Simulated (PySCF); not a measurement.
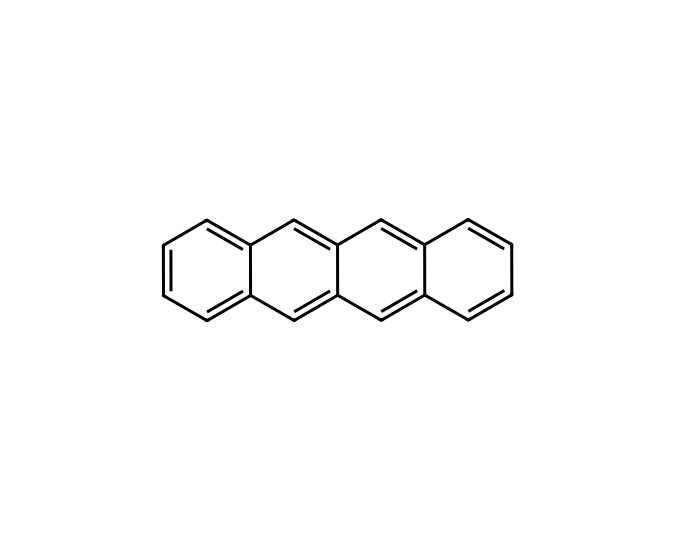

The drawing above gives the connectivity. The geometry was computed by an optimisation with GFN2-xTB. No frequency run is at hand to confirm it as a minimum.

Describe the 3D structure.

It has 30 atoms: 18 carbon and 12 hydrogen (C₁₈H₁₂). Its SMILES string is `c1ccc2cc3cc4ccccc4cc3cc2c1`. Independent rings (smallest set): 4 of 6 members, 4 of them aromatic. This geometry has D2h symmetry. All atoms lie on one plane. Coordination: 18 C trigonal planar.

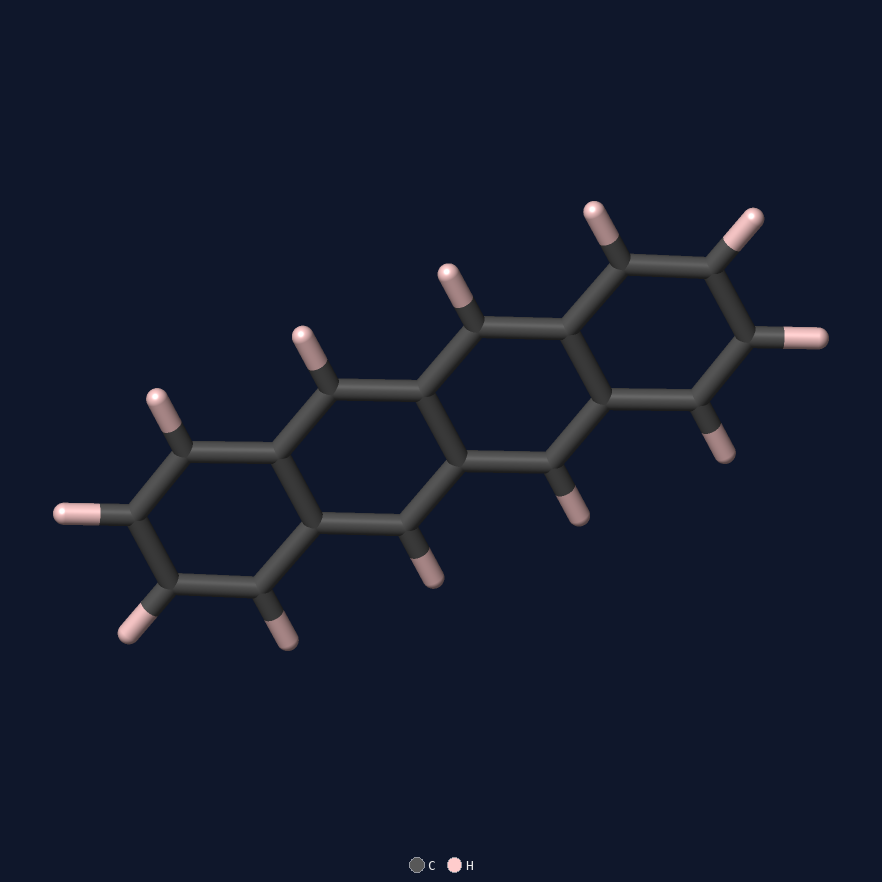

The PBE0-D3(BJ)/def2-SVP geometry optimisation behind this (30 atoms in its input) needed 76 s on 2 threads of Arm Neoverse V1, with a peak memory of 1.6 GiB. The host was shared with other jobs, which can slow a run.
